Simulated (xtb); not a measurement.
# C4H6B+ (SMILES B[C+]1C=CC1) at GFN-FF

What is the energy change on altering one bond length of C4H6B+ at GFN-FF? 

Program for the calculation: xtb 6.7.1.

5 further runs of the same task are left out: 5 set aside as unsound or not needed.

## 1. Starting point

C4H6B+: 11 atoms, total charge +1, spin state singlet. SMILES: `B[C+]1C=CC1`. Geometry: relaxed at GFN2-xTB.

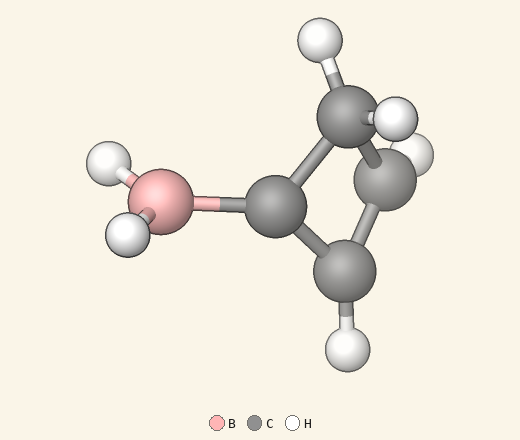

The structure, seen from a chosen angle (boron pink, carbon grey, hydrogen white).

## 2. Energy and forces at GFN-FF

coord reads:

```
$coord angs
    -0.8854800     0.1124100    -1.5711900  B
    -0.2444400     0.3124500    -0.2084800  C
    -0.6872600     0.4055900     1.1107800  C
     0.3869200    -0.4360000     1.3145600  C
     1.2024100    -0.0012500     0.1496500  C
    -1.1069800    -0.9488300    -1.9952000  H
    -1.0987200     1.0710300    -2.1989000  H
    -1.5883200     0.6821200     1.6192100  H
     0.4729100    -1.3428400     1.8939200  H
     1.8010800     0.8890100     0.3159800  H
     1.7478700    -0.7436800    -0.4303400  H
$end
```

Command:

```sh
xtb coord --chrg 1 --gfnff --grad > xtb.out 2> xtb.err
```

Log:

```text
* xtb version 6.7.1
   ID    Z sym.   atoms
    1    5 B      1
    2    6 C      2-5
    3    1 H      6-11

           -------------------------------------------------
          |                Calculation Setup                |
           -------------------------------------------------

          program call               : xtb coord --chrg 1 --gfnff --grad
          coordinate file            : coord
          omp threads                :                     1

          ==================== Thresholds ====================
          CN  :   150.00000
          rep :   500.00000
          disp:  2500.00000
          HB1 :   250.00000
          HB2 :   450.00000

          Pauling EN used:
          Z : 1  EN :  2.20
          Z : 5  EN :  2.04
          Z : 6  EN :  2.55
          electric field strengths (au): 0.000

           -------------------------------------------------
          |           Force Field Initialization            |
           -------------------------------------------------

          distances ...
          ----------------------------------------
          generating topology and atomic info file ...
          pair mat ...
          computing topology distances matrix with Floyd-Warshall algo ...
          making topology EEQ charges ...
          #fragments for EEQ constrain: 1
          ----------------------------------------
          generating topology and atomic info file ...
          pair mat ...
          computing topology distances matrix with Floyd-Warshall algo ...
          making topology EEQ charges ...
          #fragments for EEQ constrain: 1
          rings ...
          # BATM   63
          # H in HB   6

  atom   neighbors  erfCN metchar sp-hybrid imet pi  qest     coordinates
    1  B       3    2.76   0.02         2    0    0   0.012   -1.673315    0.212424   -2.969119
    2  C       4    3.40   0.00         3    0    0   0.047   -0.461925    0.590445   -0.393970
    3  C       3    2.94   0.00         2    0    0   0.026   -1.298733    0.766454    2.099070
    4  C       4    3.40   0.00         3    0    0   0.017    0.731173   -0.823921    2.484158
    5  C       4    3.60   0.00         3    0    0  -0.029    2.272226   -0.002362    0.282798
    6  H       1    0.96   0.01         0    0    0   0.154   -2.091889   -1.793029   -3.770382
    7  H       1    0.96   0.01         0    0    0   0.154   -2.076280    2.023953   -4.155319
    8  H       1    0.98   0.00         0    0    0   0.158   -3.001490    1.289020    3.059863
    9  H       1    0.97   0.00         0    0    0   0.149    0.893670   -2.537600    3.578990
   10  H       1    0.97   0.00         0    0    0   0.156    3.403548    1.679985    0.597116
   11  H       1    0.97   0.00         0    0    0   0.156    3.302996   -1.405352   -0.813225

          #atoms :   11
          #bonds :   12
          #angl  :   24
          #tors  :   39
          #nmol  :   1
          #optfrag :   1
           -------------------------------------------------
          |                   G F N - F F                   |
          |          A general generic force-field          |
          |                  Version 1.0.3                  |
           -------------------------------------------------
          Number of HB bonds (bound hydrogen)     0
          Number of HB bonds (unbound hydrogen)   0
          Number of XB bonds                      0

 E+G (total)                   0 d,  0 h,  0 min,  0.000 sec
 distance/D3 list               ...        0 min,  0.000 sec (  0.857%)
 non bonded repulsion           ...        0 min,  0.000 sec ( 16.003%)
 dCN                            ...        0 min,  0.000 sec (  3.625%)
 EEQ energy and q               ...        0 min,  0.000 sec (  8.766%)
 D3                             ...        0 min,  0.000 sec ( 13.647%)
 EEQ gradient                   ...        0 min,  0.000 sec (  5.396%)
 bonds                          ...        0 min,  0.000 sec (  9.036%)
 bend and torsion               ...        0 min,  0.000 sec ( 20.828%)
 bonded ATM                     ...        0 min,  0.000 sec (  7.754%)
 HB/XB (incl list setup)        ...        0 min,  0.000 sec (  8.281%)

         :::::::::::::::::::::::::::::::::::::::::::::::::::::
         ::                     SUMMARY                     ::
         :::::::::::::::::::::::::::::::::::::::::::::::::::::
         :: total energy              -0.333763747966 Eh    ::
         :: gradient norm              0.151280098440 Eh/a0 ::
         ::.................................................::
         :: bond energy               -1.877723017825 Eh    ::
         :: angle energy               0.094984870491 Eh    ::
         :: torsion energy             0.013300256117 Eh    ::
         :: repulsion energy           0.079886801260 Eh    ::
         :: electrostat energy         1.360011498063 Eh    ::
         :: dispersion energy         -0.004228918964 Eh    ::
         :: HB energy                  0.000000000000 Eh    ::
         :: XB energy                  0.000000000000 Eh    ::
         :: bonded atm energy          0.000004762891 Eh    ::
         :: external energy            0.000000000000 Eh    ::
         :: add. restraining           0.000000000000 Eh    ::
         :: total charge               1.000000000000 e     ::
         :::::::::::::::::::::::::::::::::::::::::::::::::::::

           -------------------------------------------------
          |                Property Printout                |
           -------------------------------------------------

molecular dipole:
                 x           y           z       tot (Debye)
 q only:       -0.112      -0.071      -0.193       0.596

           -------------------------------------------------
          | TOTAL ENERGY               -0.333763747966 Eh   |
          | GRADIENT NORM               0.151280098440 Eh/α |
           -------------------------------------------------
########################################################################
[WARNING] Runtime exception occurred
-1- gfnff_setup: Could not read topology file.
########################################################################

------------------------------------------------------------------------
------------------------------------------------------------------------
 total:
 * wall-time:     0 d,  0 h,  0 min,  0.002 sec
 *  cpu-time:     0 d,  0 h,  0 min,  0.002 sec
 * ratio c/w:     0.999 speedup
 SCF:
 * wall-time:     0 d,  0 h,  0 min,  0.000 sec
 *  cpu-time:     0 d,  0 h,  0 min,  0.000 sec
 * ratio c/w:     0.997 speedup
```

Standard error:

```text
normal termination of xtb
```

It took 0.021 s on 1 thread of Intel Xeon 6975P-C (Granite Rapids), shared host.

## 3. The distorted shape

coord reads:

```
$coord
     -1.547742387852      0.814058109692     -2.728739957520  b
     -0.336352352922      1.192078923663     -0.153591270231  c
     -1.173160875429      1.368088014910      2.339448816943  c
      0.856745133122     -0.222286594314      2.724537206619  c
      2.397797890493      0.599271838367      0.523176346781  c
     -2.091889025438     -1.793028838829     -3.770381563853  h
     -1.950707586667      2.625587367281     -3.914939943209  h
     -2.875917497284      1.890653980153      3.300242270486  h
      1.019242682578     -1.935965833169      3.819368934182  h
      3.529120229522      2.281619418077      0.837494493090  h
      3.428567902431     -0.803717528338     -0.572845908241  h
$end
```

Command:

```sh
xtb coord --grad --gff -c 1 > coord.out
```

Log:

```text
* xtb version 6.7.1
   ID    Z sym.   atoms
    1    5 b      1
    2    6 c      2-5
    3    1 h      6-11

           -------------------------------------------------
          |                Calculation Setup                |
           -------------------------------------------------

          program call               : xtb coord --grad --gff -c 1
          coordinate file            : coord
          omp threads                :                     1

molecular fragmentation (1/2 indicates fragments):
11111121111
# atoms in fragment 1/2:    10     1
 fragment masses (1/2) :       63.89        1.01
CMA distance (Bohr)    :   5.345
constraining FC (au)   :  0.0500

          ==================== Thresholds ====================
          CN  :   150.00000
          rep :   500.00000
          disp:  2500.00000
          HB1 :   250.00000
          HB2 :   450.00000

          Pauling EN used:
          Z : 1  EN :  2.20
          Z : 5  EN :  2.04
          Z : 6  EN :  2.55
          electric field strengths (au): 0.000

           -------------------------------------------------
          |           Force Field Initialization            |
           -------------------------------------------------

          distances ...
          ----------------------------------------
          generating topology and atomic info file ...
          pair mat ...
          computing topology distances matrix with Floyd-Warshall algo ...
          making topology EEQ charges ...
          #fragments for EEQ constrain: 1
          ----------------------------------------
          generating topology and atomic info file ...
          pair mat ...
          computing topology distances matrix with Floyd-Warshall algo ...
          making topology EEQ charges ...
          #fragments for EEQ constrain: 1
          rings ...
          # BATM   63
          # H in HB   6

  atom   neighbors  erfCN metchar sp-hybrid imet pi  qest     coordinates
    1  b       3    2.21   0.18         2    0    0   0.012   -1.547742    0.814058   -2.728740
    2  c       4    3.40   0.00         3    0    0   0.047   -0.336352    1.192079   -0.153591
    3  c       3    2.94   0.00         2    0    0   0.026   -1.173161    1.368088    2.339449
    4  c       4    3.40   0.00         3    0    0   0.017    0.856745   -0.222287    2.724537
    5  c       4    3.60   0.00         3    0    0  -0.029    2.397798    0.599272    0.523176
    6  h       1    0.33   0.13         0    0    0   0.154   -2.091889   -1.793029   -3.770382
    7  h       1    0.96   0.01         0    0    0   0.154   -1.950708    2.625587   -3.914940
    8  h       1    0.98   0.00         0    0    0   0.158   -2.875917    1.890654    3.300242
    9  h       1    0.97   0.00         0    0    0   0.149    1.019243   -1.935966    3.819369
   10  h       1    0.97   0.00         0    0    0   0.156    3.529120    2.281619    0.837494
   11  h       1    0.97   0.00         0    0    0   0.156    3.428568   -0.803718   -0.572846

          #atoms :   11
          #bonds :   12
          #angl  :   24
          #tors  :   39
          #nmol  :   1
          #optfrag :   1
           -------------------------------------------------
          |                   G F N - F F                   |
          |          A general generic force-field          |
          |                  Version 1.0.3                  |
           -------------------------------------------------
          Number of HB bonds (bound hydrogen)     0
          Number of HB bonds (unbound hydrogen)   0
          Number of XB bonds                      0

 E+G (total)                   0 d,  0 h,  0 min,  0.000 sec
 distance/D3 list               ...        0 min,  0.000 sec (  0.703%)
 non bonded repulsion           ...        0 min,  0.000 sec ( 16.534%)
 dCN                            ...        0 min,  0.000 sec (  4.142%)
 EEQ energy and q               ...        0 min,  0.000 sec ( 10.332%)
 D3                             ...        0 min,  0.000 sec ( 12.835%)
 EEQ gradient                   ...        0 min,  0.000 sec (  4.331%)
 bonds                          ...        0 min,  0.000 sec (  8.877%)
 bend and torsion               ...        0 min,  0.000 sec ( 20.247%)
 bonded ATM                     ...        0 min,  0.000 sec (  7.842%)
 HB/XB (incl list setup)        ...        0 min,  0.000 sec (  9.237%)

         :::::::::::::::::::::::::::::::::::::::::::::::::::::
         ::                     SUMMARY                     ::
         :::::::::::::::::::::::::::::::::::::::::::::::::::::
         :: total energy              -0.300111832741 Eh    ::
         :: gradient norm              0.195207013731 Eh/a0 ::
         ::.................................................::
         :: bond energy               -1.837741255888 Eh    ::
         :: angle energy               0.094650398609 Eh    ::
         :: torsion energy             0.013212891903 Eh    ::
         :: repulsion energy           0.076320530443 Eh    ::
         :: electrostat energy         1.358029764053 Eh    ::
         :: dispersion energy         -0.004590507352 Eh    ::
         :: HB energy                  0.000000000000 Eh    ::
         :: XB energy                  0.000000000000 Eh    ::
         :: bonded atm energy          0.000006345490 Eh    ::
         :: external energy            0.000000000000 Eh    ::
         :: add. restraining           0.000000000000 Eh    ::
         :: total charge               1.000000000000 e     ::
         :::::::::::::::::::::::::::::::::::::::::::::::::::::

           -------------------------------------------------
          |                Property Printout                |
           -------------------------------------------------

molecular dipole:
                 x           y           z       tot (Debye)
 q only:       -0.060       0.426      -0.076       1.111

           -------------------------------------------------
          | TOTAL ENERGY               -0.300111832741 Eh   |
          | GRADIENT NORM               0.195207013731 Eh/α |
           -------------------------------------------------
########################################################################
[WARNING] Runtime exception occurred
-1- gfnff_setup: Could not read topology file.
########################################################################

------------------------------------------------------------------------
------------------------------------------------------------------------
 total:
 * wall-time:     0 d,  0 h,  0 min,  0.003 sec
 *  cpu-time:     0 d,  0 h,  0 min,  0.003 sec
 * ratio c/w:     0.999 speedup
 SCF:
 * wall-time:     0 d,  0 h,  0 min,  0.000 sec
 *  cpu-time:     0 d,  0 h,  0 min,  0.000 sec
 * ratio c/w:     0.998 speedup
```

Standard error:

```text
normal termination of xtb
```

It took 0.025 s on 1 thread of Intel Xeon 6975P-C (Granite Rapids), shared host.

## 4. Results

Level: GFN-FF.

| quantity | value |
| --- | --- |
| first shape: steric energy (arbitrary zero) | -0.33376 Eh |
| first shape: dispersion energy | -11.10 kJ/mol |
| first shape: largest force on an atom | 4.927 eV/Å |
| distorted shape: steric energy (arbitrary zero) | -0.30011 Eh |
| distorted shape: dispersion energy | -12.05 kJ/mol |
| distorted shape: largest force on an atom | 4.927 eV/Å |
| energy change with the B1–H6 bond stretched from 1.164 to 1.513 Å | 0.916 eV |

What this shows: With the B1–H6 bond stretched from 1.164 to 1.513 Å the energy rises by 0.92 eV (88.4 kJ/mol). The first shape isn't relaxed at this level, so the change isn't measured from a minimum. The largest force (first shape) is 4.93 eV/Å: the shape isn't a stationary point for this species at this level.
